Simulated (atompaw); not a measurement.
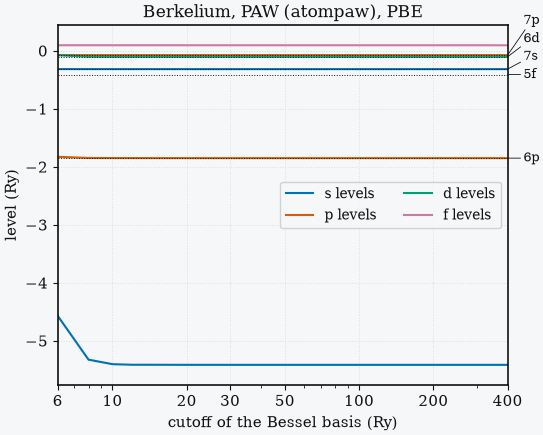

Figure 1. The pseudo-atom Hamiltonian at the reference potential is diagonalised in spherical Bessel functions (20 bohr box) up to the cutoff. Curves: the lowest levels of each channel that holds a bound state. Dotted lines: the all-electron valence levels.

- Ghost states: ghost state below the valence levels: s at -73.7 eV. A ghost is a state of the pseudo-atom that lies below a valence level of its channel, or is bound in a channel without one, and matches no all-electron valence level; bound levels above the valence ones can be real empty states. Not every valence level is met: 5f ends 0.504 Ry too high at the highest cutoff, where a miss can come from the basis as well as from the potential. In Ry: s -5.42.
- Onset of the ghost: the lowest s curve lies clearly below the lowest valence level of its channel already at the lowest cutoff, 6 Ry, and ends at -5.42 Ry.
- All-electron valence levels: 7s: -0.32 Ry; 6p: -1.85 Ry; 7p: -0.08 Ry; 6d: -0.11 Ry; 5f: -0.41 Ry.

**Pseudopotential generation for Bk**

Berkelium (Bk, Z = 97), core [Xe] 4f14 5d10 6s2, reference valence 5f8.5 6p6 6d0.5 7s2 7p0, valence charge 17. Computed at this level: PAW (atompaw) potential, PBE, scalar-relativistic, made with atompaw 4.2.0.5.

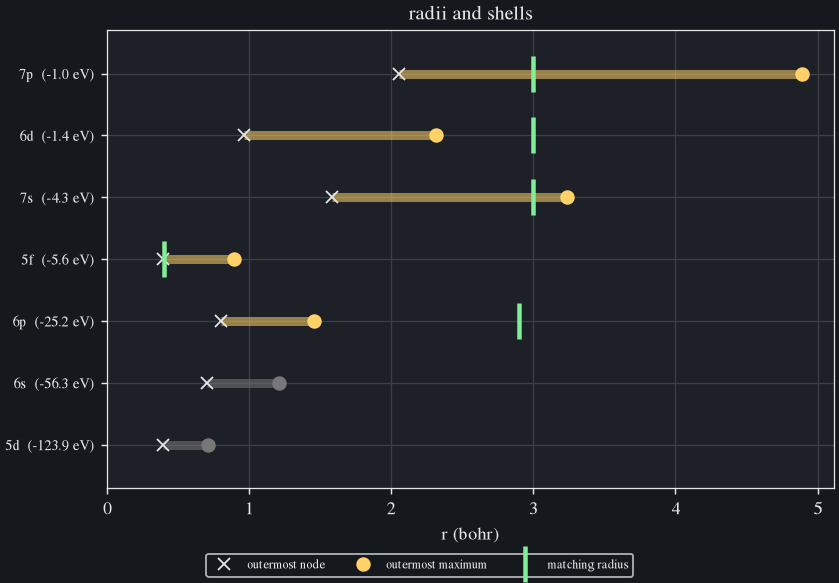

Figure 2. Outer shells of the all-electron reference atom: each bar runs from the outermost node (or the nucleus) to the outermost maximum of u(r); the tick is the radius chosen for the pseudo-wave. Shells without a tick have no pseudo-wave of their own. Levels, nodes and maxima are from ld1.x, scalar-relativistic.

- Radii against the shells: 6p: 2.90 bohr, outside the maximum; 5f: 0.40 bohr, between node and maximum; 7s: 3.00 bohr, between node and maximum; 6d: 3.00 bohr, outside the maximum; 7p: 3.00 bohr, between node and maximum.

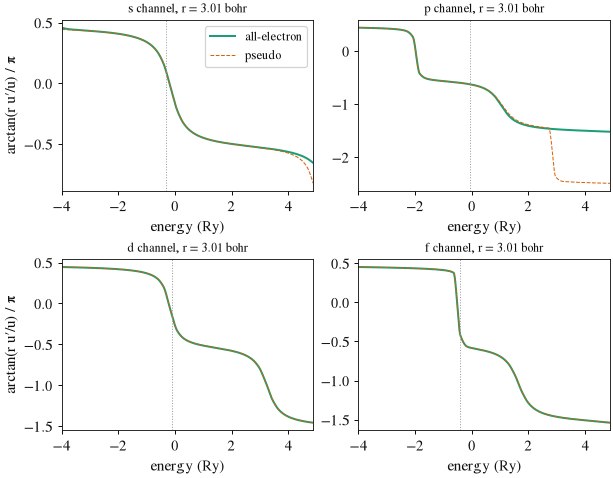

Figure 3. Unwrapped phase arctan(r u′/u) in units of π against energy, all-electron (solid) and pseudo (dashed); the pseudo phase is matched to the all-electron one at the reference energy. Here u = r R(r). A near-vertical step is a level narrower than the spacing of the points behind the curves. The dotted line marks the reference energy of the channel.

- Range over which the phases agree within 0.05 rad: s: up to about 4.2 Ry; p: up to about 0.8 Ry; d: over the whole range drawn; f: over the whole range drawn.
- Ghost states: Going away from the reference energies, the phases part by more than π/2 in: p at about 2.9 Ry (above its reference energy, pseudo phase lower). Such a step is either a state that only one of the two atoms has or an ordinary level shifted in energy. The separate test gives: ghost state below the valence levels: s at -73.7 eV. The bound ghosts lie below the range of the plot.

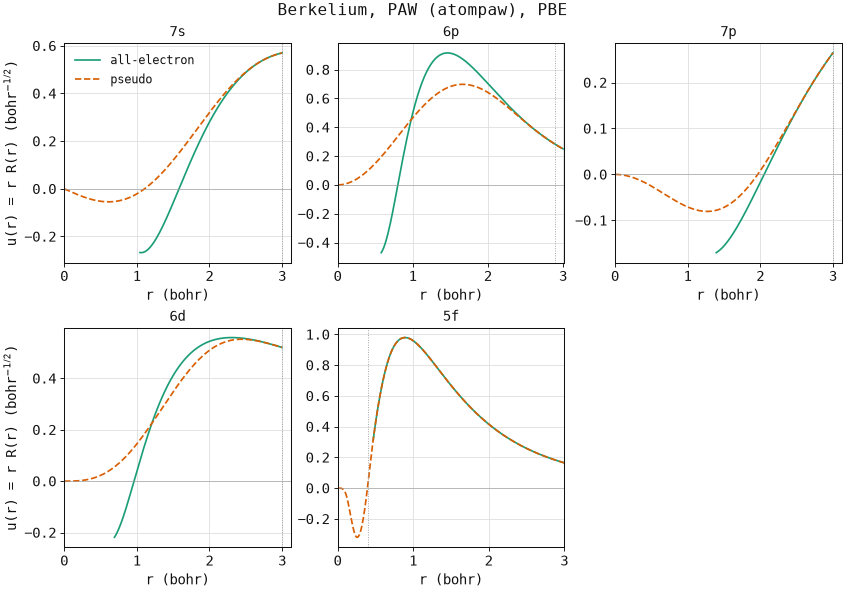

Figure 4. All-electron valence functions (solid) with their pseudo partners (dashed). Dotted lines mark the matching radii. The innermost oscillations of some all-electron curves aren't drawn. Pseudo-waves: 7s has a node at about 1.1 bohr; 6p has no node; 7p has a node at about 2.0 bohr; 6d has no node; 5f has a node at about 0.4 bohr. A node in 7p is allowed, since a lower shell of the same l is also in the valence. The node in 7s and 5f is a flaw: the lowest valence state of a channel should be nodeless.

Input and output of the run follow.

### Input file
```
Bk 97
GGA-PBE scalarrelativistic loggrid 2001 logderivrange -4 5 226
7 7 6 5 0 0
7 1 0
6 2 0.5
5 3 8.5
0 0 0
c
c
c
c
c
c
v
c
c
c
c
v
v
c
c
c
v
c
v
3
3.00 2.75 2.10 2.65
y
0.7
n
n
y
4.03
n
y
-0.1
n
custom polynom vanderbiltortho sinc
bessel
3.00
3.00
2.90
3.00
3.00
3.00
0.40
0.40
```

The lines that ask for output files, and the closing END, are left off the end of the input.

Run as:
```bash
atompaw < Bk.input > Bk.log
```

### Log
```
 Completed calculations for Bk (AE)

 Exchange-correlation type: GGA, Perdew-Burke-Ernzerhof

 Radial integration grid is logarithmic
 r0 =   7.1773326E-05 h =   6.9620126E-03   n =      2001 rmax =   8.0000000E+01

 Scalar relativistic calculation

 AEatom converged in  37 iterations
   nz     =  97.00
   delta  =       6.308250352497E-15

 All Electron Orbital energies:
  n  l      occupancy      energy
  1  0      2.0000000E+00 -9.7293524E+03
  2  0      2.0000000E+00 -1.8570067E+03
  3  0      2.0000000E+00 -4.7682674E+02
  4  0      2.0000000E+00 -1.2529807E+02
  5  0      2.0000000E+00 -2.8542133E+01
  6  0      2.0000000E+00 -4.1393134E+00
  7  0      2.0000000E+00 -3.1743858E-01
  2  1      6.0000000E+00 -1.5097686E+03
  3  1      6.0000000E+00 -3.8173931E+02
  4  1      6.0000000E+00 -9.4342176E+01
  5  1      6.0000000E+00 -1.8737428E+01
  6  1      6.0000000E+00 -1.8520484E+00
  7  1      0.0000000E+00 -7.5810290E-02
  3  2      1.0000000E+01 -3.0650534E+02
  4  2      1.0000000E+01 -6.5710944E+01
  5  2      1.0000000E+01 -9.1050315E+00
  6  2      5.0000000E-01 -1.0517980E-01
  4  3      1.4000000E+01 -3.6209591E+01
  5  3      8.5000000E+00 -4.1118781E-01

 Total energy
   Total                    :   -64154.77002649662609

 ---
 Completed calculations for Bk (SC)

 Exchange-correlation type: GGA, Perdew-Burke-Ernzerhof

 Radial integration grid is logarithmic
 r0 =   7.1773326E-05 h =   6.9620126E-03   n =      2001 rmax =   8.0000000E+01

 Scalar relativistic calculation

 SCatom converged in   5 iterations
   nz     =  97.00
   delta  =       1.315571788583E-15

 Valence Electron Orbital energies:
  n  l      occupancy      energy
   7  0      2.0000000E+00 -3.1743858E-01
   6  1      6.0000000E+00 -1.8520484E+00
   7  1      0.0000000E+00 -7.5810289E-02
   6  2      5.0000000E-01 -1.0517980E-01
   5  3      8.5000000E+00 -4.1118781E-01

 Total energy
   Total                    :   -64154.77002645551693
   Valence                  :    -1178.71814142449989

 PAW parameters:
       lmax =            3
         rc =    3.0128780282955314
        irc =         1530
   rc_shape =    2.7521635756717497
    rc_vloc =    2.1123962791524882
    rc_core =    2.6580064059947373
   Vloc: truncated form - Vps(r)=A.sin(qr)/r for r<rc
   Projector type: polynomial pseudization + Vanderbilt ortho.
   Sinc^2 compensation charge shape zeroed at   2.7522E+00

 Number of basis functions     8
 No.   n  nodes  l      Energy         Cp coeff         Occ
  1    7    6    0   -0.3174386E+00  0.1288339E+03  0.2000000E+01
  2  999    7    0    0.7000000E+00  0.6710164E+01  0.0000000E+00
  3    6    4    1   -0.1852048E+01 -0.4062658E+01  0.6000000E+01
  4    7    5    1   -0.7581029E-01  0.6954373E+03  0.0000000E+00
  5    6    3    2   -0.1051798E+00  0.5307252E+01  0.5000000E+00
  6  999    4    2    0.4030000E+01 -0.2498293E+00  0.0000000E+00
  7    5    1    3   -0.4111878E+00 -0.6886949E+02  0.8500000E+01
  8  999    2    3   -0.1000000E+00 -0.3231173E+02  0.0000000E+00

 Eigenvalues of overlap operator (in the basis of projectors):
    1        3.36407572E-01
    2        7.76142020E-01
    3        2.33286081E+00
    4        2.38468350E+00
    5        1.77647373E+01
    6        1.54394999E+02
    7        2.50160502E+02
    8        1.97256864E+03

 Orbital leakage outside PAW augmentation regions
   orb  is_core?  %out_of_sphere
   1 0    T           0.00
   2 0    T           0.00
   3 0    T          -0.00
   4 0    T          -0.00
   5 0    T           0.00
   6 0    T           0.18
   7 0    F          72.01
   2 1    T           0.00
   3 1    T          -0.00
   4 1    T          -0.00
   5 1    T           0.00
   6 1    F           2.53
   7 1    F          95.24
   3 2    T          -0.00
   4 2    T           0.00
   5 2    T           0.00
   6 2    F          51.95
   4 3    T           0.00
   5 3    F           1.60

 Summary of PAW energies
   Total valence energy     :  -1178.71858484851532
   Smooth energy            :    156.14074217327521
   One center               :  -1334.85932702179048
   Smooth kinetic           :    175.64990786443394
   Vloc energy              :     -5.96528620980309
   Smooth exch-corr         :    -16.04004507588989
   One-center xc            :  -1024.07254248199160
```

### Key numbers

- outcome: generated, with a ghost state; the Bessel test doesn't meet the 5f level
- ghost test: ghost state below the valence levels: s at -73.7 eV (spherical-Bessel basis up to 400 Ry, 20 bohr box)
- lowest eigenvalue of the overlap operator S in a Bessel basis (separate test): 0.18 (s channel)
- overlap eigenvalues printed by atompaw (projector basis): 0.336, 0.776, 2.33, 2.38, 17.8, 154, 250, 1.97e+03
- share of each valence orbital outside the PAW sphere: 7s 72 %, 6p 3 %, 7p 95 %, 6d 52 %, 5f 2 %
- range over which the phases arctan(r u′/u) at the test radius agree within 0.05 rad (a looser test near the poles than one of phase shifts): s: up to about 4.2 Ry; p: up to about 0.8 Ry; d: over the whole range computed; f: over the whole range computed
- valence energy, all-electron and PAW: −1178.7181 and −1178.7186 Ry
- hardware: 1 CPU thread, shared host
- wall time: 20 s

### Notes

The potential has a bound ghost state, so it can't be used as it stands. The scattering phases part by more than π/2 and stay apart in p from about 2.9 Ry: a level there is either far displaced or one that only the pseudo-atom has. In the spherical-Bessel test 5f stands at 0.093 Ry at the top cutoff of 400 Ry against −0.411 Ry all-electron. Either such a state needs more than 400 Ry, or the test doesn't rebuild this potential faithfully. No cutoff can be given, and the f channel can't be judged for ghost states.
